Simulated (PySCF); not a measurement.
**CH3FOSi: spin–spin coupling calculation**

System: CH3FOSi, SMILES O=C[SiH2]F.
Method: wB97X/IGLO-III indirect spin-spin coupling, non-relativistic, gas phase (PySCF 2.14.0).

The geometry comes from this level: GFN2-xTB. It belongs to a series of runs on one base structure; here: wB97X/IGLO-III; grid level 1. Figures and captions count atoms from 1; the log counts them from 0 in places.

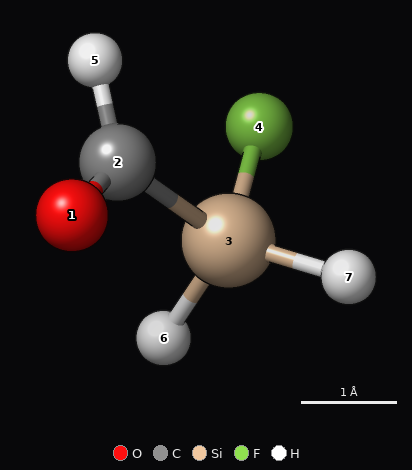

**Figure 1.** The structure (ball-and-stick view, seen at a tilt; atoms are numbered from 1 in the order of the input). Bond lengths as drawn: C–H 1.11 Å, C–O 1.20 Å, C–Si 1.92 Å, F–Si 1.61 Å and H–Si 1.45 Å.

Results in brief:

```tsv
quantity	value
outcome	converged
total energy	−504.547658 hartree
HOMO	−9.76 eV
LUMO	0.35 eV
dipole moment	1.26 D
hardware	1 CPU thread, shared host
wall time	20 s
peak memory	0.73 GiB
```

Remarks:

Settings chosen away from the usual ones: wB97X/IGLO-III; grid level 1.

Input:
```
{"job": {"kind": "j", "xc": "wB97X", "basis": "IGLO-III", "grid": 1}, "charge": 0, "multiplicity": 1}
O      1.929237    -0.817581    -0.213883
C      1.120079     0.072897    -0.170343
Si    -0.760549    -0.165349     0.119313
F     -1.330605     1.340380     0.072143
H      1.465766     1.123326    -0.305844
H     -1.036030    -0.670690     1.451386
H     -1.384566    -0.878080    -0.979851
```

The first line tells a small driver script what to run in PySCF; the rest is the geometry in Å.

Command:
```bash
OMP_NUM_THREADS=1 python <driver script> task.json out
```

The program's output:
```
final grid: 29488 points
cycle   1  E = -504.3669580354  dE =  3.549e-01  |g| = 9.674e-01  |ddm| = 1.806e+00
cycle   2  E = -504.2156750234  dE =  1.513e-01  |g| = 1.426e+00  |ddm| = 8.920e-01
cycle   3  E = -504.5461034848  dE = -3.304e-01  |g| = 8.652e-02  |ddm| = 5.476e-01
cycle   4  E = -504.5469498272  dE = -8.463e-04  |g| = 6.618e-02  |ddm| = 5.839e-02
cycle   5  E = -504.5476187160  dE = -6.689e-04  |g| = 9.839e-03  |ddm| = 3.178e-02
cycle   6  E = -504.5476534520  dE = -3.474e-05  |g| = 3.052e-03  |ddm| = 1.308e-02
cycle   7  E = -504.5476573765  dE = -3.924e-06  |g| = 8.526e-04  |ddm| = 4.843e-03
cycle   8  E = -504.5476577662  dE = -3.897e-07  |g| = 2.024e-04  |ddm| = 1.751e-03
cycle   9  E = -504.5476577874  dE = -2.116e-08  |g| = 4.314e-05  |ddm| = 4.466e-04
cycle  10  E = -504.5476577881  dE = -7.138e-10  |g| = 9.264e-06  |ddm| = 7.982e-05
converged SCF energy = -504.5476577881

Indirect spin-spin couplings (Hz)
  i      j    bonds     total        FC       PSO       DSO        SD
  0 O    1 C    1     39.409    11.467    28.677    -0.035    -0.701
  0 O    2 Si   2      7.816     5.375     0.970    -0.022     1.494
  0 O    3 F    3     -3.899    -0.150    -2.147     0.229    -1.831
  0 O    4 H    2     -1.342    -5.424     4.548     0.392    -0.858
  0 O    5 H    3     -0.676    -0.638    -0.117     0.117    -0.038
  0 O    6 H    3     -0.667    -0.629    -0.117     0.116    -0.037
  1 C    2 Si   1    -81.468   -80.198     0.632    -0.121    -1.781
  1 C    3 F    2     28.987    26.624     0.777    -0.002     1.588
  1 C    4 H    1    134.069   134.680    -1.770     0.971     0.188
  1 C    5 H    2      9.601     9.592     0.136    -0.160     0.033
  1 C    6 H    2      9.579     9.570     0.136    -0.161     0.033
  2 Si   3 F    1    308.251   256.621    60.850    -0.167    -9.054
  2 Si   4 H    2    -39.917   -39.849    -0.257     0.127     0.062
  2 Si   5 H    1   -219.695  -220.444     1.432    -0.305    -0.377
  2 Si   6 H    1   -219.906  -220.662     1.432    -0.305    -0.371
  3 F    4 H    3     -4.151    -4.339     0.029     0.332    -0.173
  3 F    5 H    2     42.052    42.652     1.578    -1.541    -0.636
  3 F    6 H    2     42.000    42.590     1.573    -1.539    -0.624
  4 H    5 H    3      2.562     2.714     1.571    -1.704    -0.019
  4 H    6 H    3      2.591     2.744     1.579    -1.712    -0.019
  5 H    6 H    2     15.805    16.174     2.226    -2.653     0.058
```

Hardware used: one thread of Arm Neoverse V1. The machine was shared with other jobs.
